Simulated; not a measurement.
# Band structure of 1T-ZnF₂ monolayer

1T-ZnF₂ monolayer, with a = 3.159 Å in the plane. The bands below were computed with PBE (a plane-wave cutoff of 420 eV and 24 × 24 × 1 k-points). Zero is the top of the valence band.

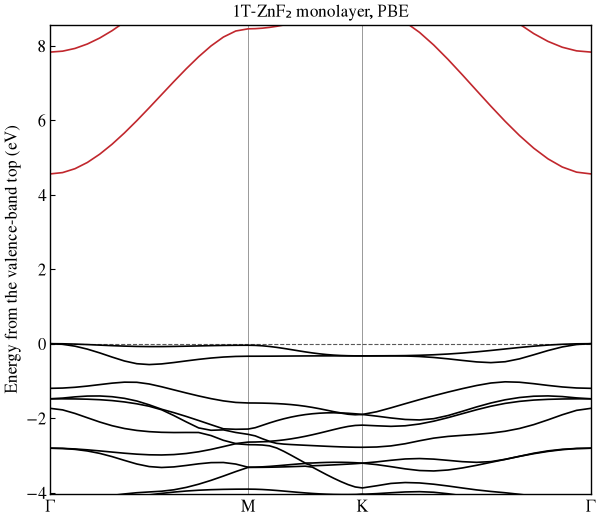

Both band edges lie at Γ on this path. The gap is 4.56 eV and direct on this path, to within 0.01 eV. The uppermost set of filled bands, two in number, spans 0.6 eV on these lines. Gaps from PBE tend to fall short of measured ones, often by a third or more.

| point | highest filled (eV) | lowest empty (eV) | difference (eV) |
| --- | --- | --- | --- |
| Γ | 0.00 | 4.56 | 4.56 |
| M | −0.04 | 8.46 | 8.50 |
| K | −0.33 | 8.97 | 9.30 |

Some of these levels lie outside the frame of the plot.

The run (SCF, bands and DOS, PBE-D3(BJ), ZnF2, 3 atoms, k-mesh 24×24×1, cutoff 420 eV) took 15 s on 2 threads of Intel Xeon at 2.70GHz, shared host.
